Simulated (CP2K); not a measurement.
# Vinyl chloride: bond lengths and angles

Vinyl chloride (C₂H₃Cl), its geometry optimised with PBE in CP2K. Hydrogen atoms carry no label.

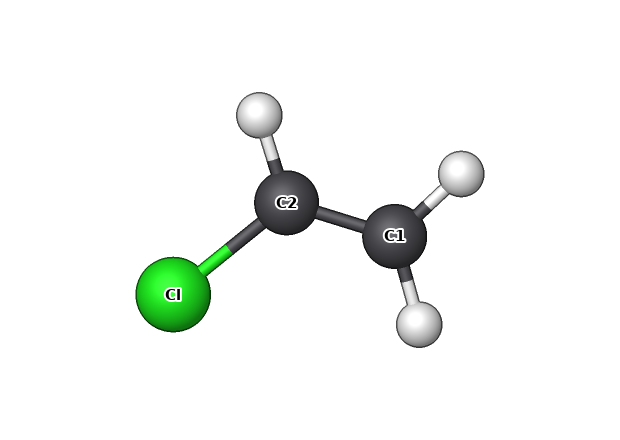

Among the bonds without hydrogen the shortest is a C–C bond with 1.332 Å, the longest a C–Cl bond with 1.739 Å.

```
 bond  length (Å)
C1–C2       1.332
C2–Cl       1.739
```

| angle | degrees |
| --- | --- |
| C1–C2–Cl | 123.4 |

Cost of the run (CP2K, relaxation, PBE, C2H3Cl, 6 atoms, basis TZV2P-MOLOPT): 51 s of wall time on 2 threads of Arm Neoverse V2, shared host.
